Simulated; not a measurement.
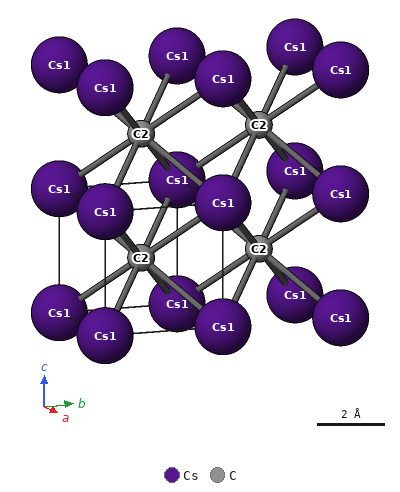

The input geometry (ball-and-stick view of the cell of the calculation, repeated 1 × 2 × 2, seen slightly off an axis; atoms are numbered from 1 in the order of the input). Near neighbours in the crystal (not all of them lie inside the picture): Cs has 8 C at 3.28 Å; C has 8 Cs at 3.28 Å.

## Single-point calculation, with input and output: CsC

- system: CsC (2 atoms in the cell)
- method: DFT r2SCAN, scalar-relativistic, plane waves, PAW, spin-polarised

The structure was made by swapping elements on the sites of another compound; it need not be a known phase. It belongs to a series of runs on one base structure; here: caesium chloride type (Pm-3m, No. 221). Figures and captions count atoms from 1; the log counts them from 0 in places.

## Input file
```yaml
crystal:
  lattice:
    - [3.7902428745, 0.0, 0.0]
    - [0.0, 3.7902428745, 0.0]
    - [0.0, 0.0, 3.7902428745]
  atoms:
    - { symbol: Cs, position: [0.0, 0.0, 0.0] }
    - { symbol: C, position: [0.5, 0.5, 0.5], spin: 1.0 }
basis:
  ecutwfc: 500
kpoints:
  mp_grid: { grid: [6, 6, 6] }
hamiltonian:
  xc: r2scan
scf:
  occupations: { method: gaussian, width: 0.1 }
  lower_state_search: "off"
output:
  forces: true
  stress: true
  eigenvalues: true
  populations: true
magnetization:
  spin_polarized: true
```

Hardware: 1 thread of Arm Neoverse V2, 128 GiB of memory available, shared host.

Command:
```bash
dft run input.yaml --threads 1 --pin off --max-ram 2560MiB --backend cpu --events-out ev --progress --plain --runs-dir out
```

## What the program printed
```
Engine: dft, aarch64-unknown-linux-gnu
Pseudopotentials: kind: paw
Pseudopotential: Cs, paw, valence charge 9, recommended cutoff 500 eV (meta_gga), Cs.paw
Pseudopotential: C, paw, valence charge 4, recommended cutoff 500 eV (meta_gga), C.paw
Functional definition: r2SCAN
  parameter k0 = 0.174
  parameter k1 = 0.065
  parameter a1 = 4.9479
  exchange = r2scan_x(k0 = k0, k1 = k1, a1 = a1)
  correlation = r2scan_c
Crystal: 2 atoms, lattice volume = 54.450 Å³
Basis set: ecut = 500 eV, 1357 PW (Γ), exchange–correlation on 120×120×120 points (64 copies of the dense FFT grid, shifted against one another)
Bands: 11, of which v1, the nominal top of the filled ones, is band 7 counted from 1 (6 counted from 0)
Symmetry: 48 space group operations
Space group: Pm-3m (ITA 221), of the structure as read, at distance tolerance 3.8e-5 Å
Magnetic group: BNS 221.92 (UNI 1594), of the structure as read, at distance tolerance 3.8e-5 Å
k-points: 20 of 216
Non-local potential: Cs, projectors of the file, l = 0: 3, l = 1: 2, l = 2: 2, l = 3: 2
Non-local potential: C, projectors of the file, l = 0: 2, l = 1: 2, l = 2: 1
PAW form: soft (Blöchl's): semilocal exchange-correlation on the pseudo side does not see the compensation charge
PAW frozen core: Cs, regenerated for the run's functional (the file was generated under x = pbe(κ = 0.804, μ = 0.2195149727645171), c = pbe(β = 0.06672455060314922))
PAW frozen core: C, regenerated for the run's functional (the file was generated under x = pbe(κ = 0.804, μ = 0.2195149727645171), c = pbe(β = 0.06672455060314922))
PAW one-centre angular grid: Cs, 302 points (default); XC on 160 Gauss nodes
PAW one-centre angular grid: C, 302 points (default); XC on 239 of its mesh's 2573 points in the sphere
Initial density: superposition of atomic densities (chi_scale 0.1, normalization cell, long waves kept (reshape's long-wave potential 0.00 eV rms))
Starting moments: Σ|m| = 1 μB on 1 of 2 sites
Initial wavefunctions: pseudopotential atomic-orbital guess
Functional: x = r2scan, c = r2scan; τ floored in thin density (d = 2e-4 eV/Å³)
iter 1 solved again at ethr=5.48e-4 eV; its pass at ethr=3.10e-3 eV (dr2=7.12e-2 eV) is discarded
SCF iter   1: F=-5932.735768 eV  HF=-5932.419881 eV  |F-HF|=3.16e-1  |Δ(HF+E_count)|=         —  Δρ=2.55e-2 (↑1.83e-2 ↓2.55e-2)  dr2=8.03e-2  dr2_τ=5.52e-2  dr2_m=2.24e-1  M=2.099 μB ∫|m|=2.100 μB  β_m=1.00  ethr=5.48e-4  ⟨swp⟩=1.0  Hψ=3860  notcnv=0
eigensolver tolerance schedule calibrated: the retry pair's looser diagonalisation under-reported the residual by θ = 0.11 (0.15/decade); ethr = c·dr2/N_el runs at the constant in force after the calibration composes with the one it found (an armed cap, an earlier calibration), c = 4.4e-2
preconditioner: auto → none  [metal: Δε(μ)=0.020 eV  Ē_g=11.044 eV  σ=0.100 eV  W_gap=0.11  n_scr=6 (ndim 8)  ℏωp=16.7 eV  f_vac=0.000  D(μ)=3.56/eV (n_scr^D=32)  sad-step TF]
SCF iter   2: F=-5933.398648 eV  HF=-5933.047113 eV  |F-HF|=3.52e-1  |Δ(HF+E_count)|=   6.27e-1  Δρ=2.31e-2 (↑2.31e-2 ↓1.83e-2)  dr2=5.64e-2  dr2_τ=2.38e-2  dr2_m=2.07e-1  M=2.974 μB ∫|m|=2.975 μB  β_m=1.00  ethr=2.72e-4  ⟨swp⟩=2.8  Hψ=890  notcnv=0  κ⁻¹=1.0e0(r=1)
SCF iter   3: F=-5933.411825 eV  HF=-5933.313114 eV  |F-HF|=9.87e-2  |Δ(HF+E_count)|=   2.66e-1  Δρ=8.01e-3 (↑8.01e-3 ↓2.81e-3)  dr2=6.78e-2  dr2_τ=4.63e-4  dr2_m=8.38e-3  M=3.000 μB ∫|m|=3.001 μB  β_m=1.00  ethr=1.91e-4  ⟨swp⟩=2.4  Hψ=1124  notcnv=0  defer=25  κ⁻¹=3.7e-3(r=2)
SCF iter   4: F=-5933.430107 eV  HF=-5933.359076 eV  |F-HF|=7.10e-2  |Δ(HF+E_count)|=   4.60e-2  Δρ=1.80e-3 (↑1.80e-3 ↓9.92e-4)  dr2=2.34e-3  dr2_τ=3.64e-4  dr2_m=1.49e-4  M=3.000 μB ∫|m|=3.000 μB  β_m=1.00  ethr=1.91e-4  ⟨swp⟩=2.3  Hψ=990  notcnv=0  defer=31  κ⁻¹=2.0e-4(r=3)
SCF iter   5: F=-5933.431295 eV  HF=-5933.395610 eV  |F-HF|=3.57e-2  |Δ(HF+E_count)|=   3.65e-2  Δρ=1.58e-3 (↑1.58e-3 ↓1.02e-3)  dr2=2.02e-3  dr2_τ=3.72e-5  dr2_m=9.32e-5  M=3.000 μB ∫|m|=3.000 μB  β_m=1.00  ethr=7.91e-6  ⟨swp⟩=2.1  Hψ=830  notcnv=0  defer=31  κ⁻¹=1.4e-5(r=4)
SCF iter   6: F=-5933.430676 eV  HF=-5933.414281 eV  |F-HF|=1.64e-2  |Δ(HF+E_count)|=   1.87e-2  Δρ=1.67e-3 (↑1.67e-3 ↓1.01e-3)  dr2=3.71e-3  dr2_τ=3.05e-5  dr2_m=6.39e-5  M=3.000 μB ∫|m|=3.000 μB  β_m=1.00  ethr=6.85e-6  ⟨swp⟩=2.0  Hψ=676  notcnv=0  defer=31  κ⁻¹=6.9e-6(r=5)
SCF iter   7: F=-5933.432232 eV  HF=-5933.423420 eV  |F-HF|=8.81e-3  |Δ(HF+E_count)|=   9.14e-3  Δρ=5.94e-4 (↑2.40e-4 ↓5.94e-4)  dr2=3.17e-4  dr2_τ=1.58e-5  dr2_m=2.30e-5  M=3.000 μB ∫|m|=3.000 μB  β_m=1.00  ethr=6.85e-6  ⟨swp⟩=2.2  Hψ=560  notcnv=0  defer=31  κ⁻¹=6.2e-7(r=6)
SCF iter   8: F=-5933.432486 eV  HF=-5933.427779 eV  |F-HF|=4.71e-3  |Δ(HF+E_count)|=   4.36e-3  Δρ=2.48e-4 (↑8.52e-5 ↓2.48e-4)  dr2=4.25e-5  dr2_τ=2.87e-6  dr2_m=5.29e-6  M=3.000 μB ∫|m|=3.000 μB  β_m=1.00  ethr=1.07e-6  ⟨swp⟩=2.0  Hψ=589  notcnv=0  defer=31  κ⁻¹=2.6e-8(r=7)
SCF iter   9: F=-5933.432562 eV  HF=-5933.430116 eV  |F-HF|=2.45e-3  |Δ(HF+E_count)|=   2.34e-3  Δρ=1.06e-4 (↑5.65e-5 ↓1.06e-4)  dr2=8.61e-6  dr2_τ=6.12e-7  dr2_m=7.69e-7  M=3.000 μB ∫|m|=3.000 μB  β_m=1.20  ethr=1.44e-7  ⟨swp⟩=2.2  Hψ=617  notcnv=0  defer=31
Mixer restart at iter 9: flushing history
spin-set hold released at iteration 9 (site moments contracting): the magnetisation degrees of freedom join the quasi-Newton model from the next iteration; the mixer history was flushed
SCF iter  10: F=-5933.432596 eV  HF=-5933.431341 eV  |F-HF|=1.25e-3  |Δ(HF+E_count)|=   1.23e-3  Δρ=3.50e-5 (↑3.07e-5 ↓3.50e-5)  dr2=1.86e-6  dr2_τ=2.17e-7  dr2_m=6.12e-8  M=3.000 μB ∫|m|=3.000 μB  β_m=1.20  ethr=2.91e-8  ⟨swp⟩=2.1  Hψ=640  notcnv=0  defer=31  κ⁻¹=1.0e0(r=1)
SCF iter  11: F=-5933.432612 eV  HF=-5933.432008 eV  |F-HF|=6.03e-4  |Δ(HF+E_count)|=   6.67e-4  Δρ=2.04e-5 (↑2.03e-5 ↓2.04e-5)  dr2=1.32e-6  dr2_τ=4.01e-8  dr2_m=4.45e-9  M=3.000 μB ∫|m|=3.000 μB  β_m=1.20  ethr=6.28e-9  ⟨swp⟩=2.0  Hψ=645  notcnv=0  defer=31  κ⁻¹=2.7e-2(r=2)
SCF iter  12: F=-5933.432624 eV  HF=-5933.432525 eV  |F-HF|=9.90e-5  |Δ(HF+E_count)|=   5.16e-4  Δρ=1.03e-5 (↑8.07e-6 ↓1.03e-5)  dr2=5.70e-8  dr2_τ=3.83e-9  dr2_m=2.80e-8  M=3.000 μB ∫|m|=3.000 μB  β_m=1.20  ethr=3.39e-10  ⟨swp⟩=6.4  Hψ=2764  notcnv=0  κ⁻¹=5.6e-3(r=3)
SCF iter  13: F=-5933.432625 eV  HF=-5933.432590 eV  |F-HF|=3.55e-5  |Δ(HF+E_count)|=   6.51e-5  Δρ=4.03e-6 (↑3.17e-6 ↓4.03e-6)  dr2=2.13e-8  dr2_τ=1.89e-9  dr2_m=1.32e-9  M=3.000 μB ∫|m|=3.000 μB  β_m=1.20  ethr=1.93e-10  ⟨swp⟩=6.1  Hψ=2039  notcnv=0  κ⁻¹=2.8e-3(r=4)
SCF iter  14: F=-5933.432626 eV  HF=-5933.432619 eV  |F-HF|=7.21e-6  |Δ(HF+E_count)|=   2.90e-5  Δρ=1.98e-6 (↑1.70e-6 ↓1.98e-6)  dr2=7.12e-9  dr2_τ=6.86e-10  dr2_m=7.65e-11  M=3.000 μB ∫|m|=3.000 μB  β_m=1.20  ethr=7.22e-11  ⟨swp⟩=5.4  Hψ=1985  notcnv=0  κ⁻¹=1.6e-4(r=5)
SCF iter  15: F=-5933.432626 eV  HF=-5933.432626 eV  |F-HF|=1.93e-7  |Δ(HF+E_count)|=   7.17e-6  Δρ=6.96e-7 (↑5.91e-7 ↓6.96e-7)  dr2=3.10e-10  dr2_τ=4.59e-11  dr2_m=1.26e-11  M=3.000 μB ∫|m|=3.000 μB  ethr=2.41e-11  ⟨swp⟩=5.1  Hψ=1930  notcnv=0
SCF 1 converged in 15 iterations: F = -5933.432626 eV  dr2 = 3.10e-10
  greatest PAW one-centre occupation: 0.916 electrons in one spin orbital (limit 2), on the Cs atom at site 0 (counted from 0), in its partial waves of l = 0
```

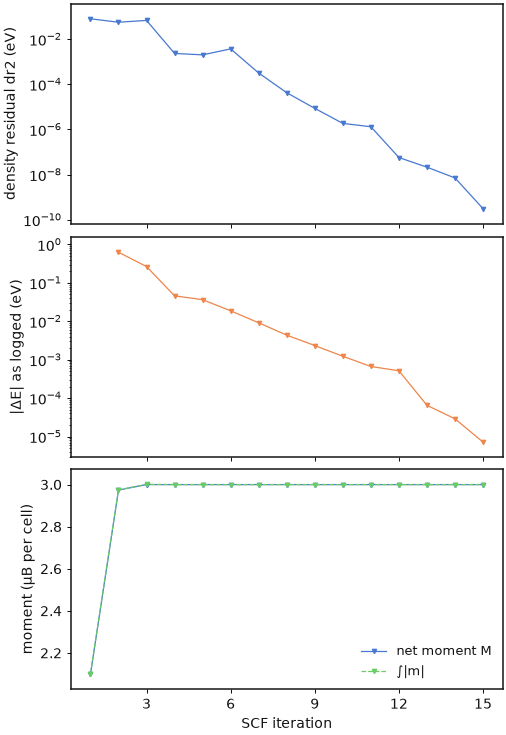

Convergence of the self-consistent field: density residual dr2, size of the energy change and magnetic moment against the SCF iteration. The residual falls almost steadily, with no more than small rises. The net moment goes from 2.1 to 3.0 μB per cell.

```
this state was not tested for a lower state beside it, because the mixer in use, unlike msr1, does not test its closes by its own steps (another_mixer; see scf.mixing.algorithm and scf.lower_state_search)
SCF converged after 15 iterations
Magnetization: 3.0000 μB (8.0000 up, 5.0000 down)
Absolute magnetization: 3.0001 μB (∫|ρ↑−ρ↓|, with the PAW one-centre terms)
Spin contamination: 0.0069 ħ² per cell (⟨S²⟩ above its minimum at these occupations)
Per-site moments (μB) at R_I (Å): [(0.14976306006358367, 1.354009229029856), (2.4495132895252762, 1.354009229029856)]
Free energy (F): -5933.432626 eV
Harris-Foulkes:  -5933.432626 eV  (|F-HF|=1.93e-7)
Internal energy: -5933.432626 eV  (E = F + TS)
E sigma→0 (E₀):  -5933.432626 eV
Fermi energy:    6.227037 eV
--- Per-component energies (eV) ---
  E_band       = -37.436852
  E_kinetic    = 226.584107
  E_local      = -260.660228  (includes V_loc(G=0)·N_el)
  E_nonlocal   = 57.359667
  E_hartree    = 78.420564
  E_xc         = -209.497958
  E_vxc        = -202.592994  (∫ρ·V_xc dr)
  E_paw        = -5193.189076  (= ΣΔE_a)
  E_vpaw       = -25.240406  (= ΣTr[D̂ρ^β])
  E_aug_tail   = 0.000002  (compensation charges beyond the density's cutoff)
  E_vtau       = 10.272302  (kinetic-family band-sum trace: ∫τ·v_τ [+ j·A + Jᵃ·Aᵃ] dr)
  E_ewald      = -632.474811
  E_core_change = 0.025105  (= ΣΔE_core)
  E_smearing   = -0.000000  (= −TS)
  E_closure    = -0.000000  (closes the sum)
  Σ components = -5933.432626   (vs F -5933.432626, Δ=0.00e0)
--- Forces (eV/Å), atoms counted from 1 ---
  atom   1  Cs    -0.00000000    -0.00000000    -0.00000000
  atom   2  C      0.00000000     0.00000000     0.00000000
  max |Σ_I F_I| component: 3.48e-30 eV/Å
--- Stress (GPa, compression-positive) ---
        4.216145       0.000000       0.000000
        0.000000       4.216145      -0.000000
        0.000000       0.000000       4.216145
  P = ⅓ Tr σ = 4.2161 GPa (42.161 kbar)
--- Band table (eV; the first three rows and the last of 40) ---
  k-point 0 ↑: bands = ["-16.5177", "-4.3454", "-2.2773", "-2.2773", "-2.2773", "5.8048", "5.8048", "5.8048", "9.2670", "9.2670", "11.6172"]
  k-point 1 ↑: bands = ["-16.4695", "-4.6377", "-2.2259", "-2.2157", "-2.2157", "5.2206", "5.6780", "5.6780", "9.4751", "10.2119", "12.3635"]
  k-point 2 ↑: bands = ["-16.3698", "-5.2020", "-2.0867", "-2.0867", "-2.0584", "4.2624", "5.4109", "5.4109", "10.0060", "12.1398", "14.1408"]
  k-point 19 ↓: bands = ["-15.8413", "-3.1301", "-3.1301", "-3.1301", "0.8530", "6.6493", "6.6493", "6.6493", "15.9248", "15.9248", "15.9248"]
--- Löwdin populations: 2 sites ---
  site symbol       q [e]    m [muB]
     0     Cs      8.1469     0.0743
     1      C      4.7538     2.8595
  spilling = 0.007639 (of n_electrons = 13.000000)
```

## File populations.tsv
```
# site	symbol	l	j	q_up	q_dn
# orbitals = lowdin
# n_electrons = 13.000000
# spilling = 0.007639
0	Cs	0_5S	-	0.946502	0.936865
0	Cs	0_6S	-	0.184143	0.170113
0	Cs	1_5P	-	2.979953	2.929324
1	C	0_2S	-	0.931315	0.885275
1	C	1_2P	-	2.875353	0.061850
```

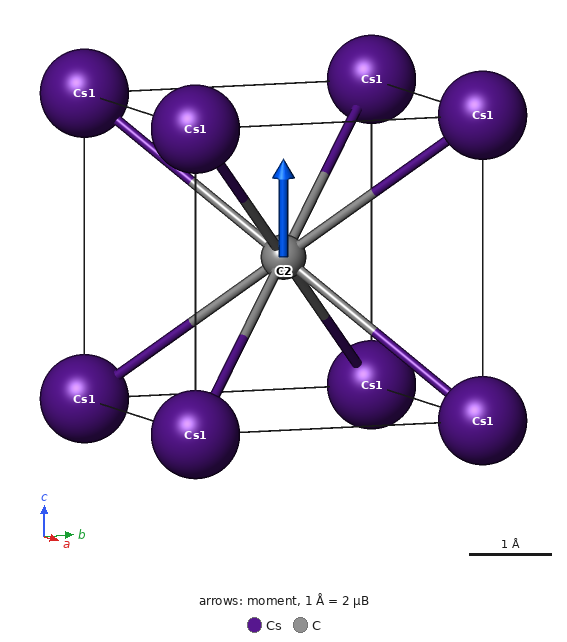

Magnetic moments of the sites as blue arrows (ball-and-stick view of the cell of the calculation, seen slightly off an axis; atoms are numbered from 1 in the order of the input); small moments hardly show. The run is collinear, so the axis drawn is arbitrary. Site moments: C2 (2.45 μB); Cs1 (0.15 μB). They are counted near the atoms and needn't add up to the moment of the cell.

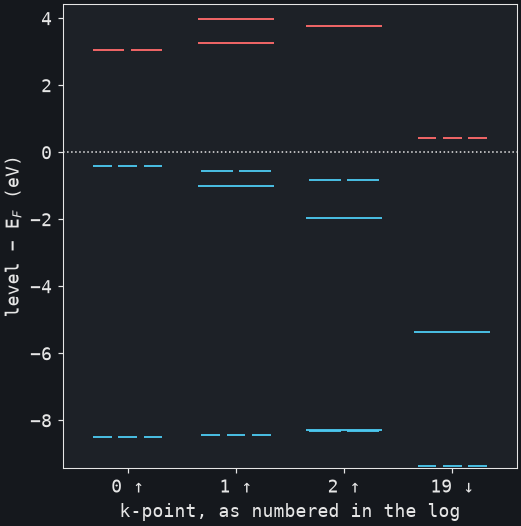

Kohn–Sham levels near the Fermi level (dotted) at the few k-points that the log prints; levels within 0.02 eV of each other stand side by side. Among these points the highest filled and lowest empty levels are 0.84 eV apart, which is the gap on the mesh.

## Results in brief

```tsv
quantity	value
outcome	converged
space group (tolerance 0.01 Å)	Pm-3m (221)
electrons treated	13
free energy	−5933.4326 eV
Fermi energy	6.227 eV
gap on the k-point mesh	0.84 eV
net moment of the cell	3.00 μB
integrated absolute moment	3.00 μB
pressure	4.22 GPa
largest force (length of the vector)	under 0.001 eV/Å
wall time	10 s
peak memory	0.41 GiB
```

## Notes

The electronic state found may not be the lowest one. The program warns: the state was not tested for a lower one.
